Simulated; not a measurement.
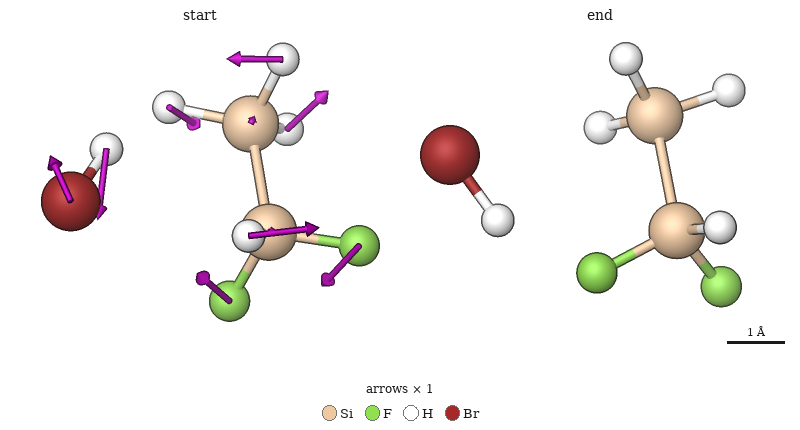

The structure of Si₂H₅BrF₂ before (left) and after (right) a relaxation, at one scale. The purple arrows give the displacements, at their true length.

Style: ball-and-stick. Shown at a tilt.

The run was meant to prepare an end point of a later path (reaction) calculation, from a guessed geometry; whether the relaxed structure still is that end point isn't judged here.

Level of theory: RKS B3LYP-D4/def2-SVP.

The input:
```yaml
crystal:
  periodic: [false, false, false]
  atoms:
    - { symbol: Si, position_ang: [-0.957385, -0.85612, 0.040662] }
    - { symbol: Si, position_ang: [1.037836, -0.039297, 0.715715] }
    - { symbol: F, position_ang: [-0.821254, -1.419773, -1.472608] }
    - { symbol: F, position_ang: [-1.171901, -2.160378, 0.990448] }
    - { symbol: H, position_ang: [-2.170734, -0.015809, 0.159883] }
    - { symbol: H, position_ang: [0.400504, 1.849134, -1.144822] }
    - { symbol: Br, position_ang: [-0.8227, 2.185411, -1.908625] }
    - { symbol: H, position_ang: [2.049798, -1.131027, 0.725768] }
    - { symbol: H, position_ang: [0.906788, 0.549565, 2.079356] }
    - { symbol: H, position_ang: [1.54895, 1.038394, -0.185778] }
basis:
  gaussian: { orbitals: def2-SVP }
hamiltonian:
  xc: b3lyp
  dispersion: d4
relax:
  f_tol: 0.03
  max_steps: 50
```

Command:
```bash
dft run input.yaml --threads 4 --pin off --max-ram 5120MiB --backend cpu --events-out ev --progress --plain --runs-dir out
```

### What changed between the two?

The relaxation stopped without meeting its thresholds, so the last structure isn't shown to be converged. It used up its limit of 50 steps. After 44 accepted moves (49 points after the start) the energy has fallen by 0.265 eV. The largest force component goes from 1 to 0.14 eV/Å. The line search rejected the trial steps at points 6, 13, 14, 19, 28 of the run, counted from 0. The forces were under the threshold at step 15 (counted from 0), but the run went on from there. The largest moves after the best rigid fit, 1.38 Å, are those of F4 and H6. By element the largest moves are H 1.38 Å, F 1.37 Å, Br 1.03 Å, Si 0.16 Å. Near-neighbour distances that change, for instance: Si1–Si2 2.259 → 2.352 Å, H6–Br7 1.481 → 1.439 Å, Si1–F3 1.621 → 1.641 Å, Si1–H5 1.481 → 1.489 Å. Bond angles that change, for instance: Si2–Si1–F4 103.4° → 108.6°, H9–Si2–H10 107.3° → 111.1°, F3–Si1–H5 110.0° → 106.5°. Among other motions, groups turn about Si1–Si2 by about 100°.

Time and hardware: the B3LYP-D4/def2-SVP relaxation behind this (10 atoms in its input) lasted 3 min of wall time on 4 threads of Arm Neoverse N1, with a peak memory of 0.33 GiB. The host was shared with other jobs. The program was a development build.
